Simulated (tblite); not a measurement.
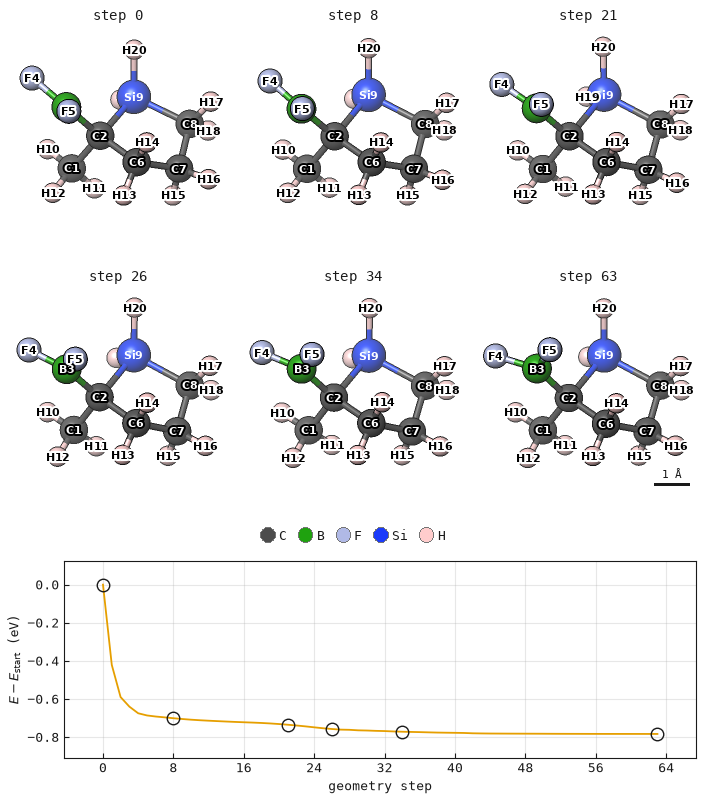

Frames of a relaxation of C₅H₁₁BF₂Si, marked on the history of the run. A ball-and-stick model, seen at a tilt.

These are results of GFN2-xTB geometry optimisation, gas phase in tblite 0.8.0, not measurements. 

Question: What happens along the run?

Answer: The energy falls by 0.783 eV in 63 geometry steps. F5 moves most after the best rigid fit: 0.81 Å. By element the largest moves are F 0.81 Å, H 0.21 Å, C 0.08 Å, Si 0.08 Å, B 0.04 Å. Among the contacts that change: B3–F4 1.438 → 1.326 Å, C2–Si9 1.862 → 1.946 Å, C8–Si9 1.848 → 1.905 Å, C2–B3 1.604 → 1.553 Å. Bond angles that change, for instance: F4–B3–F5 119.0° → 112.9°, C1–C2–B3 108.9° → 113.0°, B3–C2–Si9 110.0° → 106.1°. Among other motions, torsion angles change about C2–B3 by about 35°. From step 0 to 8: F4 moves most (0.16 Å), energy −0.701 eV. From step 8 to 21: F5 moves most (0.17 Å), energy −0.034 eV. From step 21 to 26: F5 moves most (0.22 Å), energy −0.022 eV. From step 26 to 34: F5 moves most (0.16 Å), energy −0.014 eV. From step 34 to 63: F5 moves most (0.19 Å), energy −0.012 eV.

The GFN2-xTB geometry optimisation behind this (20 atoms in its input) took 0.54 s (wall time) on one thread of Arm Neoverse V1, with a peak memory of 0.18 GiB. The host was shared, so the time is rough.
